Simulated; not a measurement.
Run report: CmTlSe2, geometry relaxation (part 1 of 2)

CmTlSe2 (R-3m, 4 atoms in the cell), computed with DFT PBEsol, scalar-relativistic, plane waves, PAW, spin-polarised.

The structure was built on a prototype by a generator; it need not be a known phase. It belongs to a series of runs on one base structure; here: volume 36.039 Å³/atom. Figures and captions count atoms from 1; the log counts them from 0 in places.

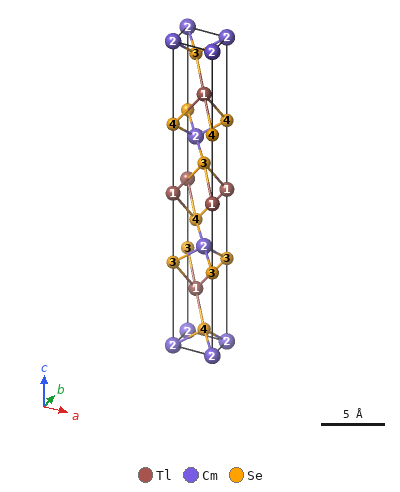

*The starting structure (ball-and-stick view of the cell 3 times as large as that of the calculation, set on its symmetry axes, seen slightly off an axis; atoms are numbered from 1 in the order of the input).*

### Key numbers

| quantity | value |
| --- | --- |
| outcome | converged |
| space group (tolerance 0.01 Å) | R-3m (166) |
| electrons treated | 63 |
| free energy | −38142.1959 eV |
| Fermi energy | 7.185 eV |
| gap on the k-point mesh | 0.79 eV |
| net moment of the cell | 7.00 μB |
| integrated absolute moment | 7.03 μB |
| pressure | −5.62 GPa |
| final volume | 144.16 Å³ |
| largest force (length of the vector) at the end | 0.018 eV/Å |
| final cell | a = 8.760 Å, b = 8.760 Å, c = 8.760 Å, α = 29.49°, β = 29.49°, γ = 29.49° |
| hardware | 4 threads of Intel Xeon Gold (Sapphire Rapids), 64 GiB of memory available, shared host |
| wall time | 10 s (CPU time 38 s) |
| peak memory | 0.77 GiB |

### Remarks

The electronic state found may not be the lowest one. Semilocal DFT without U tends to delocalise the f electrons of such compounds and to underestimate the gap. Spin–orbit coupling is left out, which matters for Cm and Tl. The cell is under a tension of 5.6 GPa at this level, so it is not at its volume of zero pressure.

### Input file
```yaml
crystal:
  lattice:
    - [2.223720614, 1.2838656951, 8.4155471617]
    - [-2.223720614, 1.2838656951, 8.4155471617]
    - [0.0, -2.5677313902, 8.4155471617]
  atoms:
    - { symbol: Tl, position: [0.5, 0.5, 0.5] }
    - { symbol: Cm, position: [0.0, 0.0, 0.0], spin: 7.4 }
    - { symbol: Se, position: [0.2730746626, 0.2730746626, 0.2730746626] }
    - { symbol: Se, position: [0.7269253374, 0.7269253374, 0.7269253374] }
basis:
  ecutwfc: 420
  ecutrho_ratio: 4
kpoints:
  mp_grid: { grid: [6, 6, 6] }
hamiltonian:
  xc: pbesol
scf:
  occupations: { method: gaussian, width: 0.05 }
output:
  forces: true
  stress: true
  eigenvalues: true
  populations: true
magnetization:
  spin_polarized: true
relax:
  f_tol: 0.04
  max_steps: 40
  cell: { stress_tol: 0.4, fix: [volume] }
```

Launched with:
```bash
dft run input.yaml --threads 4 --pin off --max-ram 4096MiB --backend cpu --events-out ev --progress --plain --runs-dir out
```

### Output
```
basis.fft_grid_basis auto: the FFT boxes are laid along the combinations [[1, 0, -1], [0, 1, -1], [0, 0, 1]] of the cell's own vectors, 4.447, 4.447 and 8.799 Å long. The dense box has 30×30×60 points. Along the cell's own vectors, as sized, it would have 60×60×60, 4.00 times as many. Of the 12 symmetry operations that the crystal satisfies within crystal.symmetry.tolerance (time reversal apart; of a slab, those that keep its plane) the dense box along the cell's own vectors carries 12, and the one as laid loses 8 of those. basis.fft_grid_basis: typed keeps the cell's own vectors: state it where this run's energies or levels are differenced outside the engine with another run's, or held beside a run that keeps those vectors.
Cm: projections on atomic orbitals take those of the free atom [Xe 4f14 5d10] 5f7 6s2 6p6 6d1 7s2, of charge +0.00 (hamiltonian.pseudopotentials.projection_atoms); the dataset's partial waves leave at most 1.5e-4 of an orbital's norm unspanned inside its sphere
Engine: dft, x86_64-unknown-linux-gnu
Pseudopotentials: kind: paw
Pseudopotential: Tl, paw, valence charge 13, recommended cutoff 420 eV (normal), Tl.paw
Pseudopotential: Cm, paw, valence charge 18, recommended cutoff 420 eV (normal), Cm.paw
Pseudopotential: Se, paw, valence charge 16, recommended cutoff 420 eV (normal), Se.paw
Functional definition: PBEsol
  exchange = pbesol_x
  correlation = pbesol_c
Crystal: 4 atoms, lattice volume = 144.156 Å³
Basis set: ecut = 420 eV, 2837 PW (Γ), FFT grids on a1−a3, a2−a3, a3, exchange–correlation on 60×60×120 points (8 copies of the dense FFT grid, shifted against one another)
Bands: 43, of which v1, the nominal top of the filled ones, is band 32 counted from 1 (31 counted from 0)
Symmetry: 12 space group operations
Space group: R-3m (ITA 166), of the structure as read, at distance tolerance 5.2e-5 Å
Magnetic group: BNS 166.97 (UNI 1327), of the structure as read, at distance tolerance 5.2e-5 Å
k-points: 32 of 216
Non-local potential: Tl, projectors of the file, l = 0: 2, l = 1: 2, l = 2: 2, l = 3: 1
Non-local potential: Cm, projectors of the file, l = 0: 3, l = 1: 2, l = 2: 2, l = 3: 3
Non-local potential: Se, projectors of the file, l = 0: 2, l = 1: 2, l = 2: 3, l = 3: 1
PAW form: soft (Blöchl's): semilocal exchange-correlation on the pseudo side does not see the compensation charge
PAW frozen core: Tl, regenerated for the run's functional, and the local potential with it (the file was generated under x = pbe(κ = 0.804, μ = 0.2195149727645171), c = pbe(β = 0.06672455060314922))
PAW frozen core: Cm, regenerated for the run's functional, and the local potential with it (the file was generated under x = pbe(κ = 0.804, μ = 0.2195149727645171), c = pbe(β = 0.06672455060314922))
PAW frozen core: Se, regenerated for the run's functional, and the local potential with it (the file was generated under x = pbe(κ = 0.804, μ = 0.2195149727645171), c = pbe(β = 0.06672455060314922))
PAW one-centre angular grid: Tl, 590 points (default); XC on 64 Gauss nodes
PAW one-centre angular grid: Cm, 590 points (default); XC on 64 Gauss nodes
PAW one-centre angular grid: Se, 590 points (default); XC on 64 Gauss nodes
Initial density: superposition of atomic densities (chi_scale 0.1, normalization cell, long waves kept (reshape's long-wave potential 0.05 eV rms))
Starting moments: Σ|m| = 7.4 μB on 1 of 4 sites
Initial wavefunctions: pseudopotential atomic-orbital guess
Functional: x = pbesol(κ = 0.804, μ = 0.12345679012345678), c = pbesol(β = 0.046)
SCF iter   1: F=—  HF=-38144.624950 eV  |F-HF|=—  |Δ(HF+E_count)|=         —  Δρ=3.13e-2 (↑3.13e-2 ↓3.00e-2)  dr2=1.28e1  dr2_m=2.29e-2  M=6.991 μB ∫|m|=7.035 μB  β_m=0.30  ethr=3.10e-3  ⟨swp⟩=6.0  Hψ=9364  notcnv=0  defer=1
Mixer restart at iter 1: flushing history
preconditioner: auto → Resta (q_TF=auto, 2.377 Å⁻¹)  ε∞=5.5  [insulator: Δε(μ)=0.179 eV  Ē_g=8.672 eV  σ=0.050 eV  W_gap=0.91  n_scr=30 (ndim 8)  ℏωp=18.3 eV  f_vac=0.049  D(μ)=0.34/eV (n_scr^D=0)  ε∞_Penn≈5.5]
spin=Collinear: Resta preconditioning applied to the charge; magnetization (m = ρ↑ − ρ↓) channel mixes plain (no charge-response kernel on spin).
SCF iter   2: F=—  HF=-38142.962108 eV  |F-HF|=—  |Δ(HF+E_count)|=    1.66e0  Δρ=1.67e-2 (↑1.59e-2 ↓1.67e-2)  dr2=3.19e0  dr2_m=9.02e-3  M=7.000 μB ∫|m|=7.009 μB  β_m=0.43  ethr=3.10e-3  ⟨swp⟩=2.7  Hψ=5433  notcnv=0  defer=156
SCF iter   3: F=—  HF=-38142.226278 eV  |F-HF|=—  |Δ(HF+E_count)|=   7.36e-1  Δρ=6.10e-3 (↑5.67e-3 ↓6.10e-3)  dr2=2.12e-1  dr2_m=1.40e-3  M=7.000 μB ∫|m|=7.002 μB  β_m=0.60  ethr=3.10e-3  ⟨swp⟩=2.8  Hψ=5048  notcnv=0  defer=166
SCF iter   4: F=—  HF=-38142.156808 eV  |F-HF|=—  |Δ(HF+E_count)|=   6.95e-2  Δρ=2.76e-3 (↑1.61e-3 ↓2.76e-3)  dr2=3.76e-2  dr2_m=9.45e-4  M=7.000 μB ∫|m|=7.006 μB  β_m=0.80  ethr=3.37e-4  ⟨swp⟩=3.4  Hψ=5106  notcnv=0  defer=165
SCF iter   5: F=—  HF=-38142.179637 eV  |F-HF|=—  |Δ(HF+E_count)|=   2.28e-2  Δρ=1.20e-3 (↑5.47e-4 ↓1.20e-3)  dr2=5.40e-3  dr2_m=2.06e-4  M=7.000 μB ∫|m|=7.019 μB  β_m=0.88  ethr=5.96e-5  ⟨swp⟩=2.0  Hψ=3918  notcnv=0  defer=165
SCF iter   6: F=—  HF=-38142.182621 eV  |F-HF|=—  |Δ(HF+E_count)|=   2.98e-3  Δρ=4.68e-4 (↑4.68e-4 ↓1.61e-4)  dr2=4.06e-4  dr2_m=7.49e-5  M=7.000 μB ∫|m|=7.027 μB  β_m=0.81  ethr=8.57e-6  ⟨swp⟩=2.0  Hψ=5314  notcnv=0  defer=165
SCF iter   7: F=—  HF=-38142.182447 eV  |F-HF|=—  |Δ(HF+E_count)|=   1.74e-4  Δρ=9.23e-5 (↑9.23e-5 ↓6.55e-5)  dr2=4.61e-5  dr2_m=1.37e-6  M=7.000 μB ∫|m|=7.028 μB  β_m=0.90  ethr=6.44e-7  ⟨swp⟩=2.0  Hψ=5190  notcnv=0  defer=165
SCF iter   8: F=—  HF=-38142.182492 eV  |F-HF|=—  |Δ(HF+E_count)|=   4.53e-5  Δρ=3.34e-5 (↑2.53e-5 ↓3.34e-5)  dr2=9.93e-6  dr2_m=2.90e-7  M=7.000 μB ∫|m|=7.028 μB  β_m=0.93  ethr=7.32e-8  ⟨swp⟩=2.3  Hψ=4110  notcnv=0  defer=165
SCF iter   9: F=—  HF=-38142.182500 eV  |F-HF|=—  |Δ(HF+E_count)|=   7.98e-6  Δρ=1.14e-5 (↑1.14e-5 ↓1.02e-5)  dr2=1.09e-6  dr2_m=4.40e-8  M=7.000 μB ∫|m|=7.028 μB  β_m=0.97  ethr=1.58e-8  ⟨swp⟩=2.3  Hψ=4622  notcnv=0  defer=165
SCF iter  10: F=—  HF=-38142.182502 eV  |F-HF|=—  |Δ(HF+E_count)|=   1.67e-6  Δρ=2.97e-6 (↑2.31e-6 ↓2.97e-6)  dr2=1.12e-7  dr2_m=6.58e-10  M=7.000 μB ∫|m|=7.028 μB  β_m=0.98  ethr=1.72e-9  ⟨swp⟩=2.0  Hψ=3740  notcnv=0  defer=165
SCF iter  11: F=-38142.182502 eV  HF=-38142.182502 eV  |F-HF|=2.43e-9  |Δ(HF+E_count)|=   4.32e-8  Δρ=1.02e-6 (↑7.22e-7 ↓1.02e-6)  dr2=5.65e-9  dr2_m=1.69e-10  M=7.000 μB ∫|m|=7.028 μB  ethr=1.59e-10  ⟨swp⟩=8.6  Hψ=11433  notcnv=0
SCF 1 converged in 11 iterations: F = -38142.182502 eV  dr2 = 5.65e-9
  greatest PAW one-centre occupation: 1.000 electrons in one spin orbital (limit 2), on the Se atom at site 3 (counted from 0), in its partial waves of l = 2
relax step   1: F+E_penalty+E_count = -38142.18250185 eV  Δ(F+E_penalty+E_count) = +0.000e0 eV  max|allowed force component| = 2.181e-1 eV/Å  Δτ_max = 0.0000 Å  P = -5.049 GPa  Ω = 144.156 Å³  fix = [volume]  reactions: volume -5.049 GPa  (11 SCF iters, dr2 threshold 1.00e-7 eV, accepted)
Basis set: ecut = 420 eV, 2829 PW (Γ), FFT grids on a1−a3, a2−a3, a3, exchange–correlation on 60×60×120 points (8 copies of the dense FFT grid, shifted against one another)
Initial density: handed on by an earlier stage of this run
Starting moments: Σ|m| = 7.4 μB on 1 of 4 sites; this step starts from the density that it was given
Initial wavefunctions: those handed on with the density
iter 1 solved again at ethr=3.15e-5 eV; its pass at ethr=3.10e-3 eV (dr2=1.98e-2 eV) is discarded
SCF iter   1: F=—  HF=-38142.203983 eV  |F-HF|=—  |Δ(HF+E_count)|=         —  Δρ=2.18e-3 (↑2.18e-3 ↓2.13e-3)  dr2=1.96e-2  dr2_m=2.62e-4  M=7.000 μB ∫|m|=7.030 μB  β_m=0.65  ethr=3.15e-5  ⟨swp⟩=1.8  Hψ=11091  notcnv=0
preconditioner: auto → Resta (q_TF=auto, 2.377 Å⁻¹)  ε∞=4.6  [insulator: Δε(μ)=0.795 eV  Ē_g=10.088 eV  σ=0.050 eV  W_gap=1.00  n_scr=30 (ndim 8)  ℏωp=19.1 eV  f_vac=0.085  D(μ)=0.00/eV (n_scr^D=0)  ε∞_Penn≈4.6]
spin=Collinear: Resta preconditioning applied to the charge; magnetization (m = ρ↑ − ρ↓) channel mixes plain (no charge-response kernel on spin).
SCF iter   2: F=—  HF=-38142.196055 eV  |F-HF|=—  |Δ(HF+E_count)|=   7.93e-3  Δρ=5.74e-4 (↑5.71e-4 ↓5.74e-4)  dr2=1.36e-3  dr2_m=4.58e-5  M=7.000 μB ∫|m|=7.030 μB  β_m=0.56  ethr=3.12e-5  ⟨swp⟩=2.1  Hψ=5446  notcnv=0
SCF iter   3: F=—  HF=-38142.195796 eV  |F-HF|=—  |Δ(HF+E_count)|=   2.59e-4  Δρ=1.27e-4 (↑1.27e-4 ↓1.25e-4)  dr2=1.22e-4  dr2_m=5.88e-6  M=7.000 μB ∫|m|=7.030 μB  β_m=0.77  ethr=2.16e-6  ⟨swp⟩=2.0  Hψ=5268  notcnv=0
SCF iter   4: F=—  HF=-38142.195897 eV  |F-HF|=—  |Δ(HF+E_count)|=   1.01e-4  Δρ=5.10e-5 (↑5.10e-5 ↓3.90e-5)  dr2=1.09e-5  dr2_m=5.48e-7  M=7.000 μB ∫|m|=7.030 μB  β_m=0.76  ethr=1.94e-7  ⟨swp⟩=2.0  Hψ=4704  notcnv=0
SCF iter   5: F=—  HF=-38142.195898 eV  |F-HF|=—  |Δ(HF+E_count)|=   5.32e-7  Δρ=1.67e-5 (↑1.65e-5 ↓1.67e-5)  dr2=1.25e-6  dr2_m=1.81e-8  M=7.000 μB ∫|m|=7.030 μB  β_m=0.77  ethr=1.74e-8  ⟨swp⟩=2.0  Hψ=4736  notcnv=0
SCF iter   6: F=—  HF=-38142.195898 eV  |F-HF|=—  |Δ(HF+E_count)|=   2.29e-7  Δρ=3.98e-6 (↑2.81e-6 ↓3.98e-6)  dr2=8.07e-8  dr2_m=3.15e-9  M=7.000 μB ∫|m|=7.030 μB  β_m=0.88  ethr=1.98e-9  ⟨swp⟩=2.4  Hψ=4586  notcnv=0
SCF iter   7: F=-38142.195898 eV  HF=-38142.195898 eV  |F-HF|=8.44e-9  |Δ(HF+E_count)|=   7.28e-8  Δρ=1.57e-6 (↑1.57e-6 ↓1.46e-6)  dr2=1.05e-8  dr2_m=1.72e-9  M=7.000 μB ∫|m|=7.030 μB  ethr=1.28e-10  ⟨swp⟩=1.6  Hψ=7889  notcnv=0
the search or the solves at the SCF's close seem to have found levels that the self-consistency loop had missed (the run counts 2). By its estimate they hold under 1e-12 electrons; where the run keeps them, the occupations were computed again with them
SCF 2 converged in 7 iterations: F = -38142.195898 eV  dr2 = 1.05e-8
relax step   2: F+E_penalty+E_count = -38142.19589823 eV  Δ(F+E_penalty+E_count) = -1.340e-2 eV  max|allowed force component| = 1.794e-2 eV/Å  Δτ_max = 0.0541 Å  P = -5.616 GPa  Ω = 144.156 Å³  energy of the carried Pulay correction = +1.124e-17 eV  fix = [volume]  reactions: volume -5.616 GPa  (7 SCF iters, dr2 threshold 4.00e-7 eV, accepted)
Initial wavefunctions: pseudopotential atomic-orbital guess (no wavefunctions were taken with the density)
iter 1 solved again at ethr=1.95e-8 eV; its pass at ethr=3.10e-3 eV (dr2=1.23e-5 eV) is discarded
SCF iter   1: F=—  HF=-38142.195597 eV  |F-HF|=—  |Δ(HF+E_count)|=         —  Δρ=6.24e-5 (↑6.24e-5 ↓6.23e-5)  dr2=5.15e-7  dr2_m=1.49e-8  M=7.000 μB ∫|m|=7.030 μB  β_m=0.65  ethr=1.95e-8  ⟨swp⟩=3.8  Hψ=18085  notcnv=0
preconditioner: auto → Resta (q_TF=auto, 2.377 Å⁻¹)  ε∞=4.6  [insulator: Δε(μ)=0.794 eV  Ē_g=10.083 eV  σ=0.050 eV  W_gap=1.00  n_scr=30 (ndim 8)  ℏωp=19.1 eV  f_vac=0.085  D(μ)=0.00/eV (n_scr^D=0)  ε∞_Penn≈4.6]
spin=Collinear: Resta preconditioning applied to the charge; magnetization (m = ρ↑ − ρ↓) channel mixes plain (no charge-response kernel on spin).
SCF iter   2: F=—  HF=-38142.195870 eV  |F-HF|=—  |Δ(HF+E_count)|=   2.73e-4  Δρ=2.23e-5 (↑2.23e-5 ↓2.22e-5)  dr2=7.59e-8  dr2_m=2.52e-9  M=7.000 μB ∫|m|=7.030 μB  β_m=0.63  ethr=8.18e-10  ⟨swp⟩=2.0  Hψ=3809  notcnv=0
SCF iter   3: F=—  HF=-38142.195904 eV  |F-HF|=—  |Δ(HF+E_count)|=   3.45e-5  Δρ=2.84e-6 (↑2.84e-6 ↓2.84e-6)  dr2=3.03e-9  dr2_m=1.21e-10  M=7.000 μB ∫|m|=7.030 μB  β_m=0.72  ethr=1.21e-10  ⟨swp⟩=2.0  Hψ=3742  notcnv=0
SCF iter   4: F=-38142.195905 eV  HF=-38142.195905 eV  |F-HF|=7.86e-10  |Δ(HF+E_count)|=   5.91e-7  Δρ=2.36e-7 (↑2.19e-7 ↓2.36e-7)  dr2=5.41e-10  dr2_m=4.66e-12  M=7.000 μB ∫|m|=7.030 μB  ethr=4.06e-12  ⟨swp⟩=2.2  Hψ=9075  notcnv=0
SCF 3 converged in 4 iterations: F = -38142.195905 eV  dr2 = 5.41e-10
relax step   3: F+E_penalty+E_count = -38142.19590474 eV  Δ(F+E_penalty+E_count) = -6.512e-6 eV  max|allowed force component| = 1.795e-2 eV/Å  Δτ_max = 0.0000 Å  P = -5.616 GPa  Ω = 144.156 Å³  fix = [volume]  reactions: volume -5.616 GPa  stress off target by 3.39e-1 GPa on what of the cell is left free  SCF on the basis re-selected at this cell (its energy is not comparable with the rows above)  (4 SCF iters)
```
